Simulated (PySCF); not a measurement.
# C3H8O2Si: core binding energies at several levels of theory, part 3 of 4

PySCF 2.14.0. Atoms count from 0. Earlier steps stand in the parts before.

**6. X-ray photoelectron lines: HF, X2C**

The job: settings as JSON, then the geometry in Å.

```
{"job": {"kind": "xps", "xc": "HF"}, "charge": 0, "multiplicity": 1}
C      2.399377     0.424891     0.247974
O      1.060423     0.405405     0.708205
C      0.378980    -0.728347     0.478032
O      0.855956    -1.679628    -0.081970
C     -1.030257    -0.619934     0.971772
Si    -2.127913     0.454287    -0.144661
H      2.439687     0.322491    -0.846900
H      2.816422     1.392198     0.551652
H      2.979532    -0.397276     0.692003
H     -1.042967    -0.160166     1.972131
H     -1.457899    -1.630383     1.027393
H     -2.070696    -0.046425    -1.549846
H     -1.674672     1.875021    -0.106896
H     -3.534406     0.373358     0.351754
```

Level: delta-SCF UKS HF, pcX-2 on the ionised atom, pcseg-1 elsewhere, spin-free X2C.

Output:

```text
ground state, core basis on atom 0 (C), 159 functions
  cycle   1  E = -557.39009677  |g| = 8.16e-01
  cycle   2  E = -557.49277577  |g| = 5.68e-01
  cycle   3  E = -557.55150050  |g| = 8.32e-02
  cycle   4  E = -557.55376034  |g| = 3.61e-02
  cycle   5  E = -557.55410853  |g| = 9.16e-03
  cycle   6  E = -557.55415615  |g| = 4.52e-03
  cycle   7  E = -557.55416952  |g| = 1.50e-03
  cycle   8  E = -557.55417107  |g| = 4.02e-04
  E(ground) = -557.55417107 Eh
hole in C 1s of atom 0
  cycle   1  E = -546.26039924  |g| = 1.48e+00
  cycle   2  E = -546.61743965  |g| = 7.45e-01
  cycle   3  E = -546.79237806  |g| = 1.19e-01
  cycle   4  E = -546.79796526  |g| = 3.67e-02
  cycle   5  E = -546.79876078  |g| = 1.90e-02
  cycle   6  E = -546.79927520  |g| = 1.25e-02
  cycle   7  E = -546.79962566  |g| = 6.52e-03
  cycle   8  E = -546.79973243  |g| = 2.63e-03
  cycle   9  E = -546.79974678  |g| = 1.29e-03
  cycle  10  E = -546.79974994  |g| = 6.65e-04
  cycle  11  E = -546.79975101  |g| = 2.46e-04
  E(ion) = -546.79975101 Eh   <S^2> = 0.7946   hole on atom = 1.000   binding energy = 292.643 eV
ground state, core basis on atom 1 (O), 159 functions
  cycle   1  E = -557.58664334  |g| = 3.68e-02
  cycle   2  E = -557.58674815  |g| = 7.87e-03
  cycle   3  E = -557.58675600  |g| = 5.13e-03
  cycle   4  E = -557.58676045  |g| = 5.96e-04
  cycle   5  E = -557.58676057  |g| = 2.66e-04
  E(ground) = -557.58676057 Eh
hole in O 1s of atom 1
  cycle   1  E = -536.96694486  |g| = 2.21e+00
  cycle   2  E = -537.44853502  |g| = 1.22e+00
  cycle   3  E = -537.77588936  |g| = 1.61e-01
  cycle   4  E = -537.78255412  |g| = 7.49e-02
  cycle   5  E = -537.78463398  |g| = 1.66e-02
  cycle   6  E = -537.78489861  |g| = 7.37e-03
  cycle   7  E = -537.78496469  |g| = 2.76e-03
  cycle   8  E = -537.78497690  |g| = 1.19e-03
  cycle   9  E = -537.78498060  |g| = 9.02e-04
  cycle  10  E = -537.78498330  |g| = 7.89e-04
  cycle  11  E = -537.78498768  |g| = 6.17e-04
  cycle  12  E = -537.78499327  |g| = 2.69e-04
  E(ion) = -537.78499327 Eh   <S^2> = 0.7712   hole on atom = 1.000   binding energy = 538.834 eV
ground state, core basis on atom 2 (C), 159 functions
  cycle   1  E = -557.56402234  |g| = 5.03e-02
  cycle   2  E = -557.56431272  |g| = 2.68e-02
  cycle   3  E = -557.56443469  |g| = 4.51e-03
  cycle   4  E = -557.56443905  |g| = 8.79e-04
  cycle   5  E = -557.56443928  |g| = 4.71e-04
  E(ground) = -557.56443928 Eh
hole in C 1s of atom 2
  cycle   1  E = -546.17720836  |g| = 1.49e+00
  cycle   2  E = -546.40805497  |g| = 9.66e-01
  cycle   3  E = -546.68896820  |g| = 2.23e-01
  cycle   4  E = -546.70630934  |g| = 6.88e-02
  cycle   5  E = -546.70871156  |g| = 2.75e-02
  cycle   6  E = -546.71004308  |g| = 2.44e-02
  cycle   7  E = -546.71143190  |g| = 2.26e-02
  cycle   8  E = -546.71234997  |g| = 2.29e-02
  cycle   9  E = -546.70933987  |g| = 2.06e-02
  cycle  10  E = -546.70410235  |g| = 1.99e-02
[... 30 cycles left out ...]
  cycle  41  E = -546.70187180  |g| = 1.10e-02
  cycle  42  E = -546.70198533  |g| = 1.07e-02
  cycle  43  E = -546.70173212  |g| = 1.17e-02
  cycle  44  E = -546.70152363  |g| = 1.24e-02
  cycle  45  E = -546.70165290  |g| = 1.19e-02
  cycle  46  E = -546.70152905  |g| = 1.24e-02
  cycle  47  E = -546.70400410  |g| = 8.31e-03
  cycle  48  E = -546.70286768  |g| = 7.79e-03
  cycle  49  E = -546.70167655  |g| = 1.14e-02
  cycle  50  E = -546.70173571  |g| = 1.13e-02
hole again with damping 0.5
  cycle   1  E = -546.17720836  |g| = 1.49e+00
  cycle   2  E = -546.40805497  |g| = 9.66e-01
  cycle   3  E = -546.70233240  |g| = 9.93e-02
  cycle   4  E = -546.70612110  |g| = 4.98e-02
  cycle   5  E = -546.70741567  |g| = 3.57e-02
  cycle   6  E = -546.70908384  |g| = 2.50e-02
  cycle   7  E = -546.71065608  |g| = 2.28e-02
  cycle   8  E = -546.71229688  |g| = 2.26e-02
  cycle   9  E = -546.71196754  |g| = 2.24e-02
  cycle  10  E = -546.70724706  |g| = 2.01e-02
[... 60 cycles left out ...]
  cycle  71  E = -546.70424876  |g| = 1.02e-02
  cycle  72  E = -546.70605082  |g| = 1.54e-02
  cycle  73  E = -546.70214382  |g| = 1.20e-02
  cycle  74  E = -546.70440723  |g| = 1.21e-02
  cycle  75  E = -546.70446965  |g| = 1.25e-02
  cycle  76  E = -546.70419127  |g| = 1.16e-02
  cycle  77  E = -546.70445325  |g| = 1.21e-02
  cycle  78  E = -546.70424741  |g| = 1.16e-02
  cycle  79  E = -546.70374709  |g| = 1.03e-02
  cycle  80  E = -546.70359601  |g| = 1.00e-02
hole again, all orbitals by overlap
  cycle   1  E = -546.17720836  |g| = 1.49e+00
  cycle   2  E = -546.40805497  |g| = 9.66e-01
  cycle   3  E = -546.70233240  |g| = 9.93e-02
  cycle   4  E = -546.70612110  |g| = 4.98e-02
  cycle   5  E = -546.70741567  |g| = 3.57e-02
  cycle   6  E = -546.70908384  |g| = 2.50e-02
  cycle   7  E = -546.71065608  |g| = 2.28e-02
  cycle   8  E = -546.71229688  |g| = 2.26e-02
  cycle   9  E = -546.71196754  |g| = 2.24e-02
  cycle  10  E = -546.70724706  |g| = 2.01e-02
[... 60 cycles left out ...]
  cycle  71  E = -546.70424876  |g| = 1.02e-02
  cycle  72  E = -546.70605082  |g| = 1.54e-02
  cycle  73  E = -546.70214382  |g| = 1.20e-02
  cycle  74  E = -546.70440723  |g| = 1.21e-02
  cycle  75  E = -546.70446965  |g| = 1.25e-02
  cycle  76  E = -546.70419127  |g| = 1.16e-02
  cycle  77  E = -546.70445325  |g| = 1.21e-02
  cycle  78  E = -546.70424741  |g| = 1.16e-02
  cycle  79  E = -546.70374709  |g| = 1.03e-02
  cycle  80  E = -546.70359601  |g| = 1.00e-02
  E(ion) = -546.70359601 Eh   <S^2> = 0.8909   hole on atom = 1.000   binding energy = 295.539 eV
ground state, core basis on atom 3 (O), 159 functions
  cycle   1  E = -557.58344062  |g| = 3.54e-02
  cycle   2  E = -557.58352380  |g| = 1.36e-02
  cycle   3  E = -557.58354843  |g| = 6.53e-03
  cycle   4  E = -557.58355572  |g| = 4.90e-04
  E(ground) = -557.58355572 Eh
hole in O 1s of atom 3
  cycle   1  E = -537.02587024  |g| = 2.20e+00
  cycle   2  E = -537.54375169  |g| = 1.19e+00
  cycle   3  E = -537.84449420  |g| = 1.25e-01
  cycle   4  E = -537.84958646  |g| = 4.43e-02
  cycle   5  E = -537.85045464  |g| = 1.69e-02
  cycle   6  E = -537.85072477  |g| = 7.11e-03
  cycle   7  E = -537.85077092  |g| = 2.46e-03
  cycle   8  E = -537.85077956  |g| = 1.04e-03
  cycle   9  E = -537.85078136  |g| = 3.93e-04
  E(ion) = -537.85078136 Eh   <S^2> = 0.7693   hole on atom = 1.000   binding energy = 536.956 eV
ground state, core basis on atom 4 (C), 159 functions
  cycle   1  E = -557.55603907  |g| = 4.45e-02
  cycle   2  E = -557.55624710  |g| = 2.65e-02
  cycle   3  E = -557.55636887  |g| = 5.44e-03
  cycle   4  E = -557.55637523  |g| = 8.54e-04
  cycle   5  E = -557.55637545  |g| = 3.35e-04
  E(ground) = -557.55637545 Eh
hole in C 1s of atom 4
  cycle   1  E = -546.31145714  |g| = 1.50e+00
  cycle   2  E = -546.65890088  |g| = 7.91e-01
  cycle   3  E = -546.86503763  |g| = 1.29e-01
  cycle   4  E = -546.87093041  |g| = 4.83e-02
  cycle   5  E = -546.87195445  |g| = 1.66e-02
  cycle   6  E = -546.87234904  |g| = 9.58e-03
  cycle   7  E = -546.87252094  |g| = 4.71e-03
  cycle   8  E = -546.87256277  |g| = 1.49e-03
  cycle   9  E = -546.87256681  |g| = 6.56e-04
  cycle  10  E = -546.87256775  |g| = 4.63e-04
  E(ion) = -546.87256775 Eh   <S^2> = 0.7828   hole on atom = 1.000   binding energy = 290.721 eV
ground state, core basis on atom 5 (Si), 170 functions
  cycle   1  E = -557.62078001  |g| = 7.28e-02
  cycle   2  E = -557.62097779  |g| = 8.50e-03
  cycle   3  E = -557.62099106  |g| = 3.67e-03
  cycle   4  E = -557.62099431  |g| = 1.07e-03
  cycle   5  E = -557.62099464  |g| = 3.50e-04
  E(ground) = -557.62099464 Eh
hole in Si 1s of atom 5
  cycle   1  E = -488.67072433  |g| = 4.32e+00
  cycle   2  E = -489.62324722  |g| = 1.00e+00
  cycle   3  E = -489.71783194  |g| = 8.02e-02
  cycle   4  E = -489.71952911  |g| = 2.17e-02
  cycle   5  E = -489.71972830  |g| = 8.46e-03
  cycle   6  E = -489.71977985  |g| = 3.82e-03
  cycle   7  E = -489.71980033  |g| = 1.89e-03
  cycle   8  E = -489.71981001  |g| = 9.41e-04
  cycle   9  E = -489.71981262  |g| = 4.24e-04
  E(ion) = -489.71981262 Eh   <S^2> = 0.7550   hole on atom = 1.000   binding energy = 1847.685 eV
hole in Si 2p of atom 5
  cycle   1  E = -553.38246540  |g| = 1.20e+00
  cycle   2  E = -553.67275222  |g| = 3.91e-01
  cycle   3  E = -553.69914213  |g| = 3.24e-02
  cycle   4  E = -553.69971374  |g| = 1.80e-02
  cycle   5  E = -553.69989919  |g| = 7.82e-03
  cycle   6  E = -553.69998093  |g| = 4.17e-03
  cycle   7  E = -553.70001947  |g| = 1.88e-03
  cycle   8  E = -553.70002947  |g| = 7.94e-04
  cycle   9  E = -553.70003100  |g| = 3.33e-04
  E(ion) = -553.70003100 Eh   <S^2> = 0.7610   hole on atom = 1.002   binding energy = 106.695 eV
  2p3/2 = 106.499 eV   2p1/2 = 107.093 eV
```

It took 100 s on 1 thread of Arm Neoverse V1, shared host; peak memory 0.63 GiB.

**What went wrong.** The run did not converge. Numbers from the part that failed are no properties of the molecule.

**7. Core-electron binding energies: SCAN, X2C**

Settings changed since step 6:

```diff
@@ -1,2 +1,2 @@
-{"job": {"kind": "xps", "xc": "HF"}, "charge": 0, "multiplicity": 1}
+{"job": {"kind": "xps", "basis": "pcX-1"}, "charge": 0, "multiplicity": 1}
 C      2.399377     0.424891     0.247974
```

Level: delta-SCF UKS SCAN, pcX-1 on the ionised atom, pcseg-1 elsewhere, spin-free X2C.

Output:

```text
ground state, core basis on atom 0 (C), 138 functions
  cycle   1  E = -559.45755756  |g| = 8.19e-01
  cycle   2  E = -559.01882624  |g| = 1.67e+00
  cycle   3  E = -559.56043589  |g| = 3.80e-01
  cycle   4  E = -559.58931881  |g| = 1.01e-01
  cycle   5  E = -559.59083751  |g| = 4.08e-02
  cycle   6  E = -559.59121050  |g| = 9.05e-03
  cycle   7  E = -559.59123146  |g| = 2.24e-03
  cycle   8  E = -559.59123176  |g| = 7.61e-04
  cycle   9  E = -559.59123191  |g| = 1.01e-04
  E(ground) = -559.63632079 Eh
hole in C 1s of atom 0
  cycle   1  E = -548.29510623  |g| = 1.49e+00
  cycle   2  E = -545.83839896  |g| = 2.37e+00
  cycle   3  E = -548.39467581  |g| = 9.96e-01
  cycle   4  E = -548.71288912  |g| = 5.64e-01
  cycle   5  E = -548.81995512  |g| = 2.20e-01
  cycle   6  E = -548.83197717  |g| = 1.41e-01
  cycle   7  E = -548.83963067  |g| = 1.16e-02
  cycle   8  E = -548.83971038  |g| = 4.66e-03
  cycle   9  E = -548.83972991  |g| = 2.54e-03
  cycle  10  E = -548.83973464  |g| = 1.42e-03
  cycle  11  E = -548.83973780  |g| = 4.53e-04
  E(ion) = -548.88382666 Eh   <S^2> = 0.7722   hole on atom = 1.000   binding energy = 292.590 eV
ground state, core basis on atom 1 (O), 138 functions
  cycle   1  E = -559.59353021  |g| = 4.04e-02
  cycle   2  E = -559.59330941  |g| = 4.57e-02
  cycle   3  E = -559.59383459  |g| = 9.98e-03
  cycle   4  E = -559.59383570  |g| = 1.01e-02
  cycle   5  E = -559.59385381  |g| = 1.41e-03
  cycle   6  E = -559.59385497  |g| = 2.85e-04
  E(ground) = -559.63678934 Eh
hole in O 1s of atom 1
  cycle   1  E = -538.95119969  |g| = 2.22e+00
  cycle   2  E = -537.90199841  |g| = 2.54e+00
  cycle   3  E = -539.40143190  |g| = 9.56e-01
  cycle   4  E = -539.58992245  |g| = 6.77e-01
  cycle   5  E = -539.76276175  |g| = 1.00e-01
  cycle   6  E = -539.76594051  |g| = 5.03e-02
  cycle   7  E = -539.76730909  |g| = 8.66e-03
  cycle   8  E = -539.76733859  |g| = 2.24e-03
  cycle   9  E = -539.76734207  |g| = 8.15e-04
  cycle  10  E = -539.76734298  |g| = 2.25e-04
  E(ion) = -539.81110121 Eh   <S^2> = 0.7620   hole on atom = 1.000   binding energy = 539.484 eV
ground state, core basis on atom 2 (C), 138 functions
  cycle   1  E = -559.59090844  |g| = 3.68e-02
  cycle   2  E = -559.59026179  |g| = 6.67e-02
  cycle   3  E = -559.59107534  |g| = 1.69e-02
  cycle   4  E = -559.59112890  |g| = 4.70e-03
  cycle   5  E = -559.59113457  |g| = 6.41e-04
  cycle   6  E = -559.59113400  |g| = 1.39e-04
  E(ground) = -559.63649565 Eh
hole in C 1s of atom 2
  cycle   1  E = -548.22086122  |g| = 1.51e+00
  cycle   2  E = -545.56967473  |g| = 2.47e+00
  cycle   3  E = -548.53258608  |g| = 6.20e-01
  cycle   4  E = -548.58349748  |g| = 6.58e-01
  cycle   5  E = -548.71694276  |g| = 3.55e-01
  cycle   6  E = -548.76457738  |g| = 1.04e-01
  cycle   7  E = -548.76825733  |g| = 3.03e-02
  cycle   8  E = -548.76863835  |g| = 9.69e-03
  cycle   9  E = -548.76868926  |g| = 2.66e-03
  cycle  10  E = -548.76869435  |g| = 1.02e-03
  cycle  11  E = -548.76869570  |g| = 5.07e-04
  cycle  12  E = -548.76869678  |g| = 2.26e-04
  E(ion) = -548.81284212 Eh   <S^2> = 0.7771   hole on atom = 1.000   binding energy = 294.527 eV
ground state, core basis on atom 3 (O), 138 functions
  cycle   1  E = -559.59391147  |g| = 4.19e-02
  cycle   2  E = -559.59354407  |g| = 5.52e-02
  cycle   3  E = -559.59415186  |g| = 1.70e-02
  cycle   4  E = -559.59419051  |g| = 8.83e-03
  cycle   5  E = -559.59420216  |g| = 2.73e-03
  cycle   6  E = -559.59420537  |g| = 3.26e-04
  E(ground) = -559.63676638 Eh
hole in O 1s of atom 3
  cycle   1  E = -539.01714805  |g| = 2.21e+00
  cycle   2  E = -538.42456508  |g| = 2.25e+00
  cycle   3  E = -539.64696915  |g| = 6.95e-01
  cycle   4  E = -539.68401448  |g| = 6.22e-01
  cycle   5  E = -539.82951713  |g| = 1.04e-01
  cycle   6  E = -539.83369163  |g| = 5.32e-02
  cycle   7  E = -539.83525366  |g| = 8.54e-03
  cycle   8  E = -539.83527919  |g| = 3.58e-03
  cycle   9  E = -539.83528624  |g| = 1.26e-03
  cycle  10  E = -539.83528569  |g| = 4.44e-04
  E(ion) = -539.88044107 Eh   <S^2> = 0.7629   hole on atom = 1.000   binding energy = 537.597 eV
ground state, core basis on atom 4 (C), 138 functions
  cycle   1  E = -559.59161703  |g| = 3.76e-02
  cycle   2  E = -559.59119267  |g| = 5.65e-02
  cycle   3  E = -559.59184707  |g| = 1.59e-02
  cycle   4  E = -559.59188976  |g| = 6.02e-03
  cycle   5  E = -559.59189657  |g| = 8.91e-04
  cycle   6  E = -559.59189752  |g| = 2.72e-04
  E(ground) = -559.63730936 Eh
hole in C 1s of atom 4
  cycle   1  E = -548.33539149  |g| = 1.51e+00
  cycle   2  E = -547.43345093  |g| = 1.97e+00
  cycle   3  E = -548.76879106  |g| = 5.84e-01
  cycle   4  E = -548.79534353  |g| = 5.31e-01
  cycle   5  E = -548.89723184  |g| = 1.42e-01
  cycle   6  E = -548.90391622  |g| = 6.39e-02
  cycle   7  E = -548.90543645  |g| = 7.41e-03
  cycle   8  E = -548.90546484  |g| = 3.23e-03
  cycle   9  E = -548.90547115  |g| = 9.75e-04
  cycle  10  E = -548.90547372  |g| = 5.47e-04
  cycle  11  E = -548.90547412  |g| = 2.31e-04
  E(ion) = -548.94995365 Eh   <S^2> = 0.7675   hole on atom = 1.000   binding energy = 290.818 eV
ground state, core basis on atom 5 (Si), 150 functions
  cycle   1  E = -559.68867324  |g| = 1.84e-01
  cycle   2  E = -559.68846829  |g| = 5.30e-02
  cycle   3  E = -559.68817668  |g| = 5.93e-02
  cycle   4  E = -559.68898831  |g| = 1.89e-02
  cycle   5  E = -559.68904573  |g| = 6.89e-03
  cycle   6  E = -559.68905413  |g| = 1.39e-03
  cycle   7  E = -559.68905394  |g| = 1.08e-04
  E(ground) = -559.69217527 Eh
hole in Si 1s of atom 5
  cycle   1  E = -490.75839174  |g| = 4.35e+00
  cycle   2  E = -490.72209691  |g| = 2.17e+00
  cycle   3  E = -491.21919050  |g| = 1.06e+00
  cycle   4  E = -491.66159592  |g| = 6.17e-01
  cycle   5  E = -491.76869307  |g| = 3.15e-01
  cycle   6  E = -491.81107280  |g| = 6.17e-02
  cycle   7  E = -491.81201660  |g| = 3.58e-02
  cycle   8  E = -491.81249854  |g| = 8.63e-03
  cycle   9  E = -491.81253228  |g| = 2.34e-03
  cycle  10  E = -491.81253579  |g| = 6.38e-04
  cycle  11  E = -491.81253468  |g| = 1.66e-04
  E(ion) = -491.82410853 Eh   <S^2> = 0.7522   hole on atom = 1.000   binding energy = 1846.784 eV
hole in Si 2p of atom 5
  cycle   1  E = -555.41378481  |g| = 1.23e+00
  cycle   2  E = -555.25125517  |g| = 1.10e+00
  cycle   3  E = -555.63579097  |g| = 4.60e-01
  cycle   4  E = -555.71067598  |g| = 2.36e-01
  cycle   5  E = -555.72890291  |g| = 9.33e-02
  cycle   6  E = -555.73255275  |g| = 2.38e-02
  cycle   7  E = -555.73277114  |g| = 7.84e-03
  cycle   8  E = -555.73279107  |g| = 2.97e-03
  cycle   9  E = -555.73279603  |g| = 8.19e-04
  cycle  10  E = -555.73279627  |g| = 2.76e-04
  E(ion) = -555.74774309 Eh   <S^2> = 0.7523   hole on atom = 1.002   binding energy = 107.333 eV
  2p3/2 = 107.116 eV   2p1/2 = 107.736 eV
```

Run time: 43 s. Hardware: 1 thread of Arm Neoverse V1, shared host; peak memory 0.51 GiB.

The holes in one table. −ε is the ground-state orbital energy:

```
       hole  stands for                            environment  ΔSCF (eV; 2p as the shell's mean)  −ε (eV)   ⟨S²⟩
  C1s on C0          C0              methyl carbon bonded to O                             292.59    275.0  0.772
  O1s on O1          O1                    ester alkoxy oxygen                             539.48    517.7  0.762
  C1s on C2          C2                  ester carbonyl carbon                             294.53    277.0  0.777
  O1s on O3          O3                  ester carbonyl oxygen                             537.60    515.9  0.763
  C1s on C4          C4  sp3 CH2 bonded to Si, α to a carbonyl                             290.82    273.9  0.767
Si1s on Si5         Si5               silicon bonded to C, 3 H                            1846.78   1793.5  0.752
Si2p on Si5         Si5               silicon bonded to C, 3 H                             107.32     96.4  0.752
```

With the spin-orbit splitting: Si5 2p3/2 107.12, 2p1/2 107.74 eV. The table gives each 2p level as the mean over the whole 2p shell (two parts 2p3/2, one part 2p1/2), which differs a little from the single hole in the log.

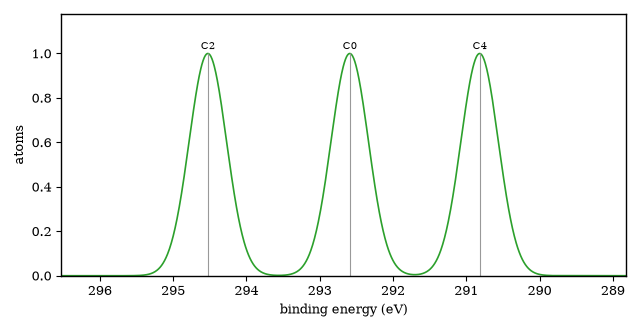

The C1s photoelectron lines, weighted by the number of atoms. Lines are broadened to a width of 0.60 eV (Gaussian).

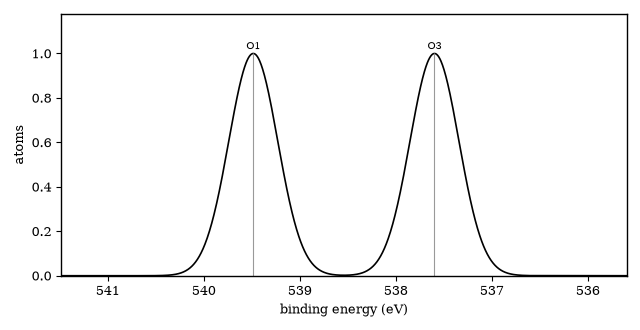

The O1s photoelectron lines, weighted by the number of atoms. Lines are broadened to a width of 0.60 eV (Gaussian).

(Part 3 of 4 ends here.)
